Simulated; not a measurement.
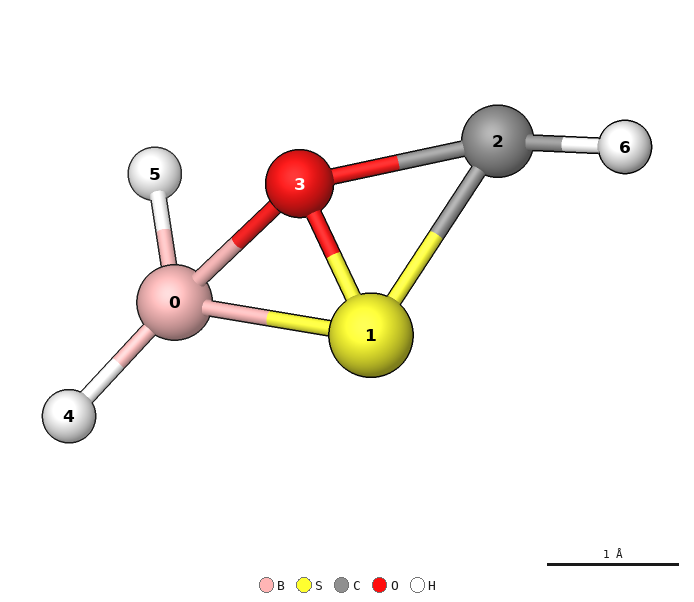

The picture shows the input geometry. Atoms are numbered from 0, in the order of the input.

The calculation was set up as follows.

```yaml
crystal:
  periodic: [false, false, false]
  atoms:
    - {symbol: B, position_ang: [0.077906, 0.851765, 1.116507]}
    - {symbol: S, position_ang: [-0.261858, -0.842239, 0.707151]}
    - {symbol: C, position_ang: [-0.087933, -0.885898, -1.093524]}
    - {symbol: O, position_ang: [0.585000, -0.094834, 0.069222]}
    - {symbol: H, position_ang: [0.020522, 1.121654, 2.274603]}
    - {symbol: H, position_ang: [0.341149, 1.633959, 0.262888]}
    - {symbol: H, position_ang: [-0.279910, -1.907233, -1.469254]}
basis:
  gaussian: {orbitals: def2-SVP}
hamiltonian: {xc: pbe, dispersion: d4}
relax: {f_tol: 0.03, max_steps: 250}
```

It was started with:

```sh
dft run in.yaml --threads 2 --pin off --events-out ev --progress --plain --max-ram 4352MiB
```

Result (its end):

```
834 factors; their error is unknown
mean field -14629.25266278 eV, -537.6151192935 hartree, gradient 2.0e-5 eV, S^2 0.000000; 1 other end points of the search recorded, 0 dependent functions left out
the calculation of the forces begins
reference -14629.25269061 eV, -537.6151203162 hartree; 19, 19 occupied and 56, 56 virtual orbitals, 834 factors
Total energy: -14629.39063484 eV, -537.6201896733 hartree
Atom 0 at     0.141371     0.751228     0.818530 Å, force     0.015324     0.013675     0.002806 eV/Å
Atom 1 at    -1.344090    -0.600277     0.497206 Å, force    -0.004122    -0.002048     0.000096 eV/Å
Atom 2 at     0.027701    -0.936007    -0.427064 Å, force    -0.012167    -0.002678     0.007440 eV/Å
Atom 3 at     0.955001    -0.070714    -0.208483 Å, force     0.016073    -0.000160    -0.012221 eV/Å
Atom 4 at     0.591728     0.650919     1.945061 Å, force    -0.010710    -0.005888    -0.003152 eV/Å
Atom 5 at    -0.163990     1.848066     0.387570 Å, force    -0.006024    -0.008061     0.001619 eV/Å
Atom 6 at     0.187157    -1.766041    -1.145227 Å, force     0.001625     0.005161     0.003412 eV/Å
Dipole moment:    -0.071701    -0.354753    -0.238893 e Å
```

Run time: the calculation behind this (7 atoms in its input) needed 25 s of wall time on 2 threads of Arm Neoverse V1. The host was shared, and the program was a development build.
